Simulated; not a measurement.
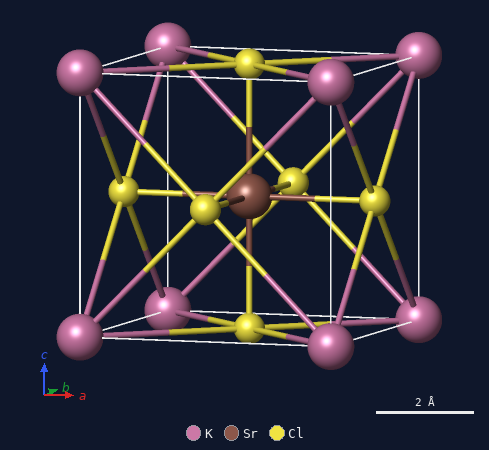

The crystal in a ball-and-stick representation, seen slightly off an axis. Thin lines show the conventional unit cell, with boundary atoms drawn in all their periodic places.

KSrCl3, cubic perovskite, space group Pm-3m (No. 221), a = 5.495 Å, b = 5.495 Å, c = 5.495 Å, α = 90.00°, β = 90.00°, γ = 90.00°. The cell started as a structure type filled with these elements by a generator (whether the compound takes this form wasn't checked). The cell was then strained or its atoms displaced on purpose. An electronic-structure calculation with the program was run on it.

This one geometry was computed with an electronic-structure code (DFT, plane waves, PAW) at three levels of theory: r2SCAN, HSE06 and PBE. It was relaxed with r2SCAN and then strained.

> How does the band gap change with the level of theory?

PBE: a gap of 4.63 eV, indirect; r2SCAN: a gap of 5.33 eV, indirect; HSE06: a gap of 5.90 eV, indirect.

> Collect the results in a table.

| level | cutoff (eV) | k-mesh of the run's cell | gap (eV) | pressure (GPa) |
| --- | --- | --- | --- | --- |
| r2SCAN | 500 | 4×4×4 | 5.33 | 2.0 |
| HSE06 | 420 | 4×4×4 | 5.90 | 2.2 |
| PBE | 420 | 4×4×4 | 4.63 | 2.5 |

Gaps are taken on the k-mesh, the band path or extra points of each run.

Wall times with 5 atoms in the input: PBE single point, 4 s; r2SCAN single point, 10 s; HSE06 single point, 2.4 min. They ran on 2 threads (processor not recorded). Launch command: `dft run input.yaml --threads 2 --pin off --max-ram 2211MiB --backend cpu --events-out ev --progress --plain --runs-dir out`. Each time covers all that its run computed. The program was a development build.
